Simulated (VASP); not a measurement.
# C (Diamond) with r2SCAN: from relaxation to properties, part 3 of 4

What structure and properties does r2SCAN give C (Diamond), and how near are they to the measured ones? The start is a cell from a database of measured crystal structures.

VASP 6.6.1, plane waves and PAW; the level of theory is named at each step.

So far, gap on the k-mesh (eV): step 2 (relaxing cell and atoms (r2SCAN)) 4.35; step 3 (single point with fields (r2SCAN)) 4.35; step 5 (density of states (r2SCAN)) 4.33. The relaxed cell has a = 3.563 Å (conventional setting).

### 7. Elastic constants (r2SCAN)

Level of this step: r2SCAN; plane waves and PAW (C) (VASP).

IBRION = 6 with ISIF = 3 strains the cell both ways at fixed fractional positions, and adds the ions' share afterwards from the force constants. Stress converges slowly with the basis, so the cutoff is raised.

INCAR reads:

```
SYSTEM = C
PREC = Accurate
ENCUT = 560
EDIFF = 1E-07
NELM = 100
ISMEAR = 0
SIGMA = 0.05
LREAL = .FALSE.
ALGO = Normal
METAGGA = R2SCAN
LASPH = .TRUE.
NBANDS = 10
LORBIT = 11
LWAVE = .FALSE.
LCHARG = .FALSE.
KPAR = 2
IBRION = 6
NFREE = 2
POTIM = 0.015
ISIF = 3
NSW = 1
```

POSCAR reads:

```
C
1.0
    0.0000000000      1.7815621285      1.7815621285
    1.7815621285      0.0000000000      1.7815621285
    1.7815621285      1.7815621285      0.0000000000
C
2
Direct
    0.0000000000      0.0000000000      0.0000000000
    0.2500000000      0.2500000000      0.2500000000
```

KPOINTS reads:

```
Automatic mesh
0
Gamma
9 9 9
0 0 0
```

The projector-augmented-wave data sets are C (PBE family, release 64).

Command:

```console
> mpirun -np 2 vasp_std
```

The program printed:

```text
[... set-up lines as in an earlier step ...]
 entering main loop
       N       E                     dE             d eps       ncg     rms          rms(c)
DAV:   1    -0.131005914102E+01   -0.13101E+01   -0.54144E+03   724   0.882E+02
DAV:   2    -0.215739140733E+02   -0.20264E+02   -0.19640E+02   952   0.131E+02
DAV:   3    -0.219502152492E+02   -0.37630E+00   -0.37524E+00   824   0.146E+01
DAV:   4    -0.219510689145E+02   -0.85367E-03   -0.85361E-03   792   0.753E-01
DAV:   5    -0.219510698145E+02   -0.90004E-06   -0.90002E-06   798   0.253E-02    0.513E+00
DAV:   6    -0.197563810379E+02    0.21947E+01   -0.26618E-01   768   0.409E+00    0.383E+00
DAV:   7    -0.196585656714E+02    0.97815E-01   -0.25994E-01   740   0.394E+00    0.763E-01
DAV:   8    -0.196594675266E+02   -0.90186E-03   -0.36907E-03   778   0.574E-01    0.400E-01
DAV:   9    -0.196598239222E+02   -0.35640E-03   -0.15703E-04   766   0.159E-01    0.122E-02
DAV:  10    -0.196598242493E+02   -0.32709E-06   -0.28142E-06   836   0.148E-02    0.729E-03
DAV:  11    -0.196598243650E+02   -0.11570E-06   -0.74314E-07   762   0.836E-03    0.610E-04
DAV:  12    -0.196598243372E+02    0.27761E-07   -0.81291E-09   374   0.766E-04
   1 F= -.19659824E+02 E0= -.19659824E+02  d E =-.106781E-21
 Found     1 degrees of freedom:
 Adding 6 more for cell shape distortion
 Finite differences POTIM= 0.01500 DOF=   7
 bond charge predicted
       N       E                     dE             d eps       ncg     rms          rms(c)
DAV:   1    -0.196499410483E+02    0.98833E-02   -0.19072E-01  1578   0.369E+00    0.204E-01
DAV:   2    -0.196508058838E+02   -0.86484E-03   -0.32933E-03  1648   0.535E-01    0.145E-01
DAV:   3    -0.196507508355E+02    0.55048E-04   -0.29082E-04  1586   0.139E-01    0.155E-02
DAV:   4    -0.196507550598E+02   -0.42242E-05   -0.52535E-06  1692   0.226E-02    0.687E-03
DAV:   5    -0.196507547280E+02    0.33173E-06   -0.10474E-06  1602   0.959E-03    0.435E-04
DAV:   6    -0.196507548946E+02   -0.16654E-06   -0.82859E-09   866   0.932E-04    0.258E-04
DAV:   7    -0.196507549774E+02   -0.82808E-07   -0.15428E-09   782   0.421E-04
   2 F= -.19650755E+02 E0= -.19650755E+02  d E =-.870892E-16
[... from here on, the cycles between the ionic steps are left out ...]
   3 F= -.19651377E+02 E0= -.19651377E+02  d E =-.111292E-19
   4 F= -.19650755E+02 E0= -.19650755E+02  d E =-.870804E-16
   5 F= -.19651377E+02 E0= -.19651377E+02  d E =-.109359E-20
   6 F= -.19650755E+02 E0= -.19650755E+02  d E =-.870799E-16
   7 F= -.19651377E+02 E0= -.19651377E+02  d E =-.110829E-19
   8 F= -.19655163E+02 E0= -.19655163E+02  d E =-.108888E-21
   9 F= -.19655163E+02 E0= -.19655163E+02  d E =-.109384E-21
  10 F= -.19655163E+02 E0= -.19655163E+02  d E =-.529977E-22
  11 F= -.19655163E+02 E0= -.19655163E+02  d E =-.535486E-22
  12 F= -.19655163E+02 E0= -.19655163E+02  d E =-.859541E-22
  13 F= -.19655163E+02 E0= -.19655163E+02  d E =-.100441E-21
  14 F= -.19655470E+02 E0= -.19655470E+02  d E =-.467244E-16
 Finite differences progress:
  Degree of freedom:   7/  7
  Displacement:        1/  2
  Total:              13/ 14
 bond charge predicted
       N       E                     dE             d eps       ncg     rms          rms(c)
DAV:   1    -0.196534602813E+02    0.20101E-02   -0.12835E+00  2514   0.870E+00    0.237E-01
DAV:   2    -0.196556337921E+02   -0.21735E-02   -0.80503E-03  2828   0.858E-01    0.149E-01
DAV:   3    -0.196554738190E+02    0.15997E-03   -0.95822E-04  2706   0.256E-01    0.144E-02
DAV:   4    -0.196554712416E+02    0.25774E-05   -0.39400E-05  2794   0.624E-02    0.871E-03
DAV:   5    -0.196554704643E+02    0.77734E-06   -0.52257E-06  2688   0.188E-02    0.625E-04
DAV:   6    -0.196554705029E+02   -0.38692E-07   -0.22197E-07  2666   0.435E-03
  15 F= -.19655471E+02 E0= -.19655471E+02  d E =-.468090E-16
 Finite differences progress:
  Degree of freedom:   7/  7
  Displacement:        2/  2
  Total:              14/ 14
```

Wall time 5 min (2 MPI ranks of Intel Xeon Platinum 8259CL at 2.50GHz (Skylake/Cascade Lake), shared host); peak memory 0.32 GiB.

OUTCAR, selected parts (step 7):

```text
   ENCUT  =  560.0 eV  41.16 Ry    6.42 a.u.   4.86  4.86  4.86*2*pi/ulx,y,z

   NELECT =       8.0000    total number of electrons

 E-fermi :  10.2622

 k-point     1 :       0.0000    0.0000    0.0000
  band No.  band energies     occupation
      1     -12.9813      2.00000
      2       9.5125      2.00000
      3       9.7598      2.00000
      4      10.0003      2.00000
      5      15.3897      0.00000
      6      15.5961      0.00000
      7      15.8135      0.00000
      8      23.6461      0.00000
      9      30.1911      0.00000
    ...

  Total       -0.0248340     -0.0209668     -0.0209668      0.0000000     -0.0358161      0.0000000
  in kB       -3.5182325     -2.9703651     -2.9703651      0.0000000     -5.0740633      0.0000000
  external PRESSURE =      -3.1529876 kB  Pullay stress =       0.0000000 kB

 POSITION                                       TOTAL-FORCE (eV/Angst)
 -----------------------------------------------------------------------------------
     -0.01500      0.00000      0.00000         0.580360      0.000000      0.000000
      0.89078      0.89078      0.89078        -0.580360     -0.000000     -0.000000
 -----------------------------------------------------------------------------------
    total drift:                                0.000537     -0.000000     -0.000000

  FREE ENERGIE OF THE ION-ELECTRON SYSTEM (eV)
  ---------------------------------------------------
  free  energy   TOTEN  =       -19.6554705029 eV

  energy  without entropy=      -19.6554705029  energy(sigma->0) =      -19.65547050

  SYMMETRIZED ELASTIC MODULI (kBar)
 Direction    XX          YY          ZZ          XY          YZ          ZX
 --------------------------------------------------------------------------------
 XX       11030.9760   1182.7090   1182.7090     -0.0000      0.0000     -0.0000
 YY        1182.7090  11030.9760   1182.7090      0.0000     -0.0000     -0.0000
 ZZ        1182.7090   1182.7090  11030.9760      0.0000      0.0000      0.0000
 XY          -0.0000      0.0000      0.0000   5872.6623      0.0000      0.0000
 YZ           0.0000     -0.0000      0.0000      0.0000   5872.6623      0.0000
 ZX          -0.0000     -0.0000      0.0000      0.0000      0.0000   5872.6623
 --------------------------------------------------------------------------------

   1 f  =   39.681032 THz   249.323277 2PiTHz 1323.616755 cm-1   164.107488 meV
             X         Y         Z           dx          dy          dz
      0.000000  0.000000  0.000000     0.707107    0.000000    0.000000
      0.890781  0.890781  0.890781    -0.707107    0.000000    0.000000

   2 f  =   39.681032 THz   249.323277 2PiTHz 1323.616755 cm-1   164.107488 meV
             X         Y         Z           dx          dy          dz
      0.000000  0.000000  0.000000     0.000000    0.304266    0.638296
      0.890781  0.890781  0.890781     0.000000   -0.304266   -0.638296

   3 f  =   39.681032 THz   249.323277 2PiTHz 1323.616755 cm-1   164.107488 meV
             X         Y         Z           dx          dy          dz
      0.000000  0.000000  0.000000     0.000000   -0.638296    0.304266
      0.890781  0.890781  0.890781     0.000000    0.638296   -0.304266

   4 f  =    0.000001 THz     0.000004 2PiTHz    0.000023 cm-1     0.000003 meV
             X         Y         Z           dx          dy          dz
      0.000000  0.000000  0.000000     0.000000   -0.681326    0.189195
      0.890781  0.890781  0.890781     0.000000   -0.681326    0.189195

   5 f  =    0.000000 THz     0.000002 2PiTHz    0.000010 cm-1     0.000001 meV
             X         Y         Z           dx          dy          dz
      0.000000  0.000000  0.000000     0.000000   -0.189195   -0.681326
      0.890781  0.890781  0.890781     0.000000   -0.189195   -0.681326

   6 f  =    0.000000 THz     0.000000 2PiTHz    0.000000 cm-1     0.000000 meV
             X         Y         Z           dx          dy          dz
      0.000000  0.000000  0.000000     0.707107    0.000000    0.000000
      0.890781  0.890781  0.890781     0.707107    0.000000    0.000000

 ELASTIC MODULI CONTR FROM IONIC RELAXATION (kBar)
 Direction    XX          YY          ZZ          XY          YZ          ZX
 --------------------------------------------------------------------------------
 XX          -0.0000     -0.0000     -0.0000      0.0000      0.0000      0.0000
 YY          -0.0000     -0.0000     -0.0000      0.0000      0.0000      0.0000
 ZZ          -0.0000     -0.0000     -0.0000      0.0000      0.0000      0.0000
 XY           0.0000      0.0000      0.0000    -20.8691      0.0000      0.0000
 YZ           0.0000      0.0000      0.0000      0.0000    -20.8691      0.0000
 ZX           0.0000      0.0000      0.0000      0.0000      0.0000    -20.8691
 --------------------------------------------------------------------------------

 TOTAL ELASTIC MODULI (kBar)
 Direction    XX          YY          ZZ          XY          YZ          ZX
 --------------------------------------------------------------------------------
 XX       11030.9760   1182.7090   1182.7090     -0.0000      0.0000     -0.0000
 YY        1182.7090  11030.9760   1182.7090      0.0000     -0.0000     -0.0000
 ZZ        1182.7090   1182.7090  11030.9760      0.0000      0.0000      0.0000
 XY          -0.0000      0.0000      0.0000   5851.7932      0.0000      0.0000
 YZ           0.0000     -0.0000      0.0000      0.0000   5851.7932      0.0000
 ZX          -0.0000     -0.0000      0.0000      0.0000      0.0000   5851.7932
 --------------------------------------------------------------------------------

[... 9 parts as in an earlier step ...]

[... 8 further parts left out ...]
```

This step gave:

```
pressure of the cell  : -0.3944 GPa
mechanically stable   : yes
bulk modulus (Voigt)  : 446.5 GPa
shear modulus (Voigt) : 548.1 GPa
bulk modulus (Hill)   : 446.5 GPa
shear modulus (Hill)  : 546.1 GPa
Young's modulus       : 1164 GPa
Poisson's ratio       : 0.06560
```

Elastic constants with relaxed ions, Voigt order xx yy zz yz xz xy (GPa):

```
1103  118  118    0    0    0
 118 1103  118    0    0    0
 118  118 1103    0    0    0
   0    0    0  585    0    0
   0    0    0    0  585    0
   0    0    0    0    0  585
```

Elastic constants with clamped ions, Voigt order xx yy zz yz xz xy (GPa):

```
1103  118  118    0    0    0
 118 1103  118    0    0    0
 118  118 1103    0    0    0
   0    0    0  587    0    0
   0    0    0    0  587    0
   0    0    0    0    0  587
```

B/G is 0.82, which by Pugh's rule of thumb (1.75) points to a brittle solid. The Zener ratio 2C44/(C11 - C12) is 1.19, where 1 means isotropic. With the density of 3.53 g/cm³ the Hill moduli give sound speeds of 18.25 km/s (longitudinal) and 12.44 km/s (transverse), and from their mean a Debye temperature of 2266 K.

### 8. Optical spectrum (r2SCAN)

LOPTICS sums transitions from filled to empty bands. The mesh is finer than in the run before. NBANDS is raised for it.

INCAR reads:

```
SYSTEM = C
PREC = Accurate
ENCUT = 520
EDIFF = 1E-06
NELM = 100
ISMEAR = 0
SIGMA = 0.05
LREAL = .FALSE.
ALGO = Normal
METAGGA = R2SCAN
LASPH = .TRUE.
NBANDS = 20
LORBIT = 11
LWAVE = .FALSE.
LCHARG = .FALSE.
KPAR = 2
LOPTICS = .TRUE.
NEDOS = 1500
CSHIFT = 0.1
```

POSCAR is that of step 7.

KPOINTS reads:

```
Automatic mesh
0
Gamma
14 14 14
0 0 0
```

Command:

```console
> mpirun -np 2 vasp_std
```

The program printed:

```text
[... set-up lines as in an earlier step ...]
 entering main loop
       N       E                     dE             d eps       ncg     rms          rms(c)
DAV:   1     0.594372147595E+01    0.59437E+01   -0.44787E+03  4192   0.411E+02
DAV:   2    -0.215382954699E+02   -0.27482E+02   -0.26589E+02  5244   0.107E+02
DAV:   3    -0.219488824166E+02   -0.41059E+00   -0.40910E+00  5060   0.994E+00
DAV:   4    -0.219491639087E+02   -0.28149E-03   -0.28148E-03  4720   0.287E-01
DAV:   5    -0.219491640171E+02   -0.10843E-06   -0.10843E-06  4940   0.581E-03    0.515E+00
DAV:   6    -0.197536857691E+02    0.21955E+01   -0.16549E-01  4260   0.202E+00    0.387E+00
DAV:   7    -0.196558843143E+02    0.97801E-01   -0.13910E-01  4600   0.206E+00    0.740E-01
DAV:   8    -0.196569872344E+02   -0.11029E-02   -0.59852E-03  4852   0.427E-01    0.412E-01
DAV:   9    -0.196573734448E+02   -0.38621E-03   -0.16912E-04  4596   0.846E-02    0.346E-02
DAV:  10    -0.196573748832E+02   -0.14384E-05   -0.24253E-06  4852   0.924E-03    0.101E-02
DAV:  11    -0.196573757321E+02   -0.84884E-06   -0.55242E-07  4260   0.461E-03
   1 F= -.19657376E+02 E0= -.19657376E+02  d E =-.362211E-12
 optical routines
 imaginary and real dielectric function
 direction            1
 direction            2
 direction            3
```

Run time: 45 s. Hardware: 2 MPI ranks; peak memory 0.27 GiB.

OUTCAR, selected parts (step 8):

```text
   k-points           NKPTS =    104   k-points in BZ     NKDIM =    104   number of bands    NBANDS=     20

   NELECT =       8.0000    total number of electrons

 E-fermi :   9.9709

 k-point     1 :       0.0000    0.0000    0.0000
  band No.  band energies     occupation
      1     -12.9805      2.00000
      2       9.7572      2.00000
      3       9.7572      2.00000
      4       9.7572      2.00000
      5      15.6011      0.00000
      6      15.6011      0.00000
      7      15.6011      0.00000
      8      23.6483      0.00000
      9      30.1927      0.00000
    ...

  Total        0.0022175      0.0022175      0.0022175     -0.0000000     -0.0000000      0.0000000
  in kB        0.3141562      0.3141562      0.3141562     -0.0000000     -0.0000000      0.0000000
  external PRESSURE =       0.3141562 kB  Pullay stress =       0.0000000 kB

 POSITION                                       TOTAL-FORCE (eV/Angst)
 -----------------------------------------------------------------------------------
      0.00000      0.00000      0.00000        -0.000000      0.000000     -0.000000
      0.89078      0.89078      0.89078         0.000000     -0.000000      0.000000
 -----------------------------------------------------------------------------------
    total drift:                                0.000000      0.000000      0.000000

  FREE ENERGIE OF THE ION-ELECTRON SYSTEM (eV)
  ---------------------------------------------------
  free  energy   TOTEN  =       -19.6573757321 eV

  energy  without entropy=      -19.6573757321  energy(sigma->0) =      -19.65737573

 plasma frequency squared (from intraband transitions) (eV^2)
  --------------------------------------------------------------------------------------
       0.000       0.000       0.000
      -0.000       0.000      -0.000
       0.000      -0.000       0.000

[... 9 parts as in an earlier step ...]

[... 7 further parts left out ...]
```

These are independent-particle spectra without excitons or local fields, and fine structure depends on the mesh and on CSHIFT.

This step gave:

```
SCF cycles           : 11
bands                : 20
irreducible k-points : 104
Fermi energy         : 9.971 eV
pressure             : 0.03142 GPa
```

The imaginary dielectric function, xx has structure finer than the step of the table below, so its rows give means over 2 eV, whole bins alone (the curve runs from 0 to 25.0 eV). Peaks (eV: height): 7.5: 4.91, 8.4: 6.56, 11.6: 25.8, 12.7: 22.3, 15.3: 7.30.

Table of imaginary dielectric function, xx by photon energy; means over each step:

```tsv
photon energy (eV)	imaginary dielectric function, xx
2	0.0178
4	0.0541
6	1.12
8	3.60
10	6.23
12	16.1
14	5.21
16	4.67
18	2.11
20	1.37
22	1.08
```

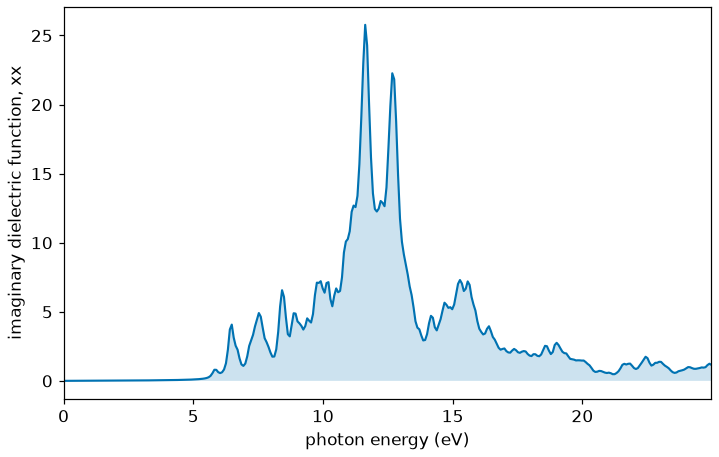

Imaginary dielectric function, xx, plotted against photon energy.

Table of real dielectric function, xx by photon energy:

```tsv
photon energy (eV)	real dielectric function, xx
0	5.72
2	5.88
4	6.50
6	8.44
8	7.95
10	8.74
12	-0.778
14	-2.20
16	-4.56
18	-1.91
20	-1.82
22	-0.644
24	-0.261
```

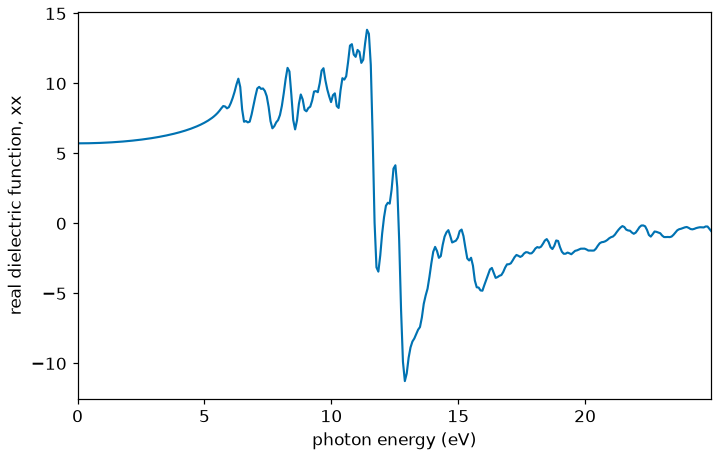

Real dielectric function, xx, plotted against photon energy.

The mean of ε2 over directions passes 5 % of its top at 6.34 eV, against a least direct gap of 5.84 eV on this mesh, so the first direct transitions are weak, forbidden or few. The indirect gap (4.33 eV in the band run) doesn't show, since phonons are left out.

### 9. Starting orbitals for the hybrid

A hybrid converges badly from random orbitals, so a cheap semilocal run writes a WAVECAR on the same mesh first.

INCAR reads:

```
SYSTEM = C
PREC = Accurate
ENCUT = 520
EDIFF = 1E-05
NELM = 100
ISMEAR = 0
SIGMA = 0.05
LREAL = .FALSE.
ALGO = Normal
METAGGA = R2SCAN
LASPH = .TRUE.
NBANDS = 10
LORBIT = 11
LWAVE = .TRUE.
LCHARG = .FALSE.
KPAR = 2
```

POSCAR is that of step 8.

KPOINTS reads:

```
Automatic mesh
0
Gamma
7 7 7
0 0 0
```

Command:

```console
> mpirun -np 2 vasp_std
```

The program printed:

```text
[... set-up lines as in an earlier step ...]
 entering main loop
       N       E                     dE             d eps       ncg     rms          rms(c)
DAV:   1    -0.413931819360E+01   -0.41393E+01   -0.47217E+03   416   0.804E+02
DAV:   2    -0.216690806263E+02   -0.17530E+02   -0.16658E+02   534   0.122E+02
DAV:   3    -0.219463189994E+02   -0.27724E+00   -0.27679E+00   478   0.129E+01
DAV:   4    -0.219467369942E+02   -0.41799E-03   -0.41798E-03   420   0.575E-01
DAV:   5    -0.219467375803E+02   -0.58607E-06   -0.58603E-06   456   0.208E-02    0.515E+00
DAV:   6    -0.197511247304E+02    0.21956E+01   -0.26636E-01   440   0.405E+00    0.386E+00
DAV:   7    -0.196531369548E+02    0.97988E-01   -0.26108E-01   424   0.393E+00    0.767E-01
DAV:   8    -0.196540418133E+02   -0.90486E-03   -0.36446E-03   446   0.565E-01    0.400E-01
DAV:   9    -0.196544004296E+02   -0.35862E-03   -0.15453E-04   424   0.155E-01    0.127E-02
DAV:  10    -0.196544006718E+02   -0.24224E-06   -0.27318E-06   276   0.147E-02
   1 F= -.19654401E+02 E0= -.19654401E+02  d E =-.118407E-23
 writing wavefunctions
```

The job ended after 7 s (2 MPI ranks; peak memory 0.22 GiB; 11 s of CPU time).

Parts of OUTCAR (step 9):

```text
   k-points           NKPTS =     20   k-points in BZ     NKDIM =     20   number of bands    NBANDS=     10

   NELECT =       8.0000    total number of electrons

 E-fermi :  10.0995

 k-point     1 :       0.0000    0.0000    0.0000
  band No.  band energies     occupation
      1     -12.9801      2.00000
      2       9.7575      2.00000
      3       9.7575      2.00000
      4       9.7575      2.00000
      5      15.6014      0.00000
      6      15.6014      0.00000
      7      15.6014      0.00000
      8      23.6484      0.00000
      9      30.1918      0.00000
    ...

  Total        0.0066547      0.0066547      0.0066547      0.0000000      0.0000000     -0.0000000
  in kB        0.9427761      0.9427761      0.9427761      0.0000000      0.0000000     -0.0000000
  external PRESSURE =       0.9427761 kB  Pullay stress =       0.0000000 kB

 POSITION                                       TOTAL-FORCE (eV/Angst)
 -----------------------------------------------------------------------------------
      0.00000      0.00000      0.00000         0.000000      0.000000     -0.000000
      0.89078      0.89078      0.89078        -0.000000     -0.000000      0.000000
 -----------------------------------------------------------------------------------
    total drift:                                0.000000      0.000000      0.000000

  FREE ENERGIE OF THE ION-ELECTRON SYSTEM (eV)
  ---------------------------------------------------
  free  energy   TOTEN  =       -19.6544006718 eV

  energy  without entropy=      -19.6544006718  energy(sigma->0) =      -19.65440067

[... 8 parts as in an earlier step ...]

[... 8 further parts left out ...]
```

A gap read on the k-mesh alone can miss the band edges.

This step gave:

```yaml
scf_cycles: 10
bands: 10
irreducible_k_points: 20
free_energy_toten: -19.65 eV
fermi_energy: 10.10 eV
pressure: 0.09428 GPa
conduction_bottom_at_k: 0.4286, 0.4286, 0
gap_on_the_k_mesh: 4.475 eV
```

[end of part 3 of 4]

[Lines on the potential files, build, host, timing and source positions are cut from VASP's logs without a mark.]

[Logs are printed without paths, hosts, clocks, repeated set-up lines and the standing remarks that a program may print on its own settings, such as how far it seeks lower states.]

[Hosts, paths, dates, database ids (printed as entryN), source tags and the programs' standing remarks are cut or masked in the printed files.]

[A measured line is paired with the nearest computed mode of its activity, which favours agreement.]

[In band tables of VASP the shares of atoms and orbitals are scaled to a sum of 1 inside the atoms' spheres.]
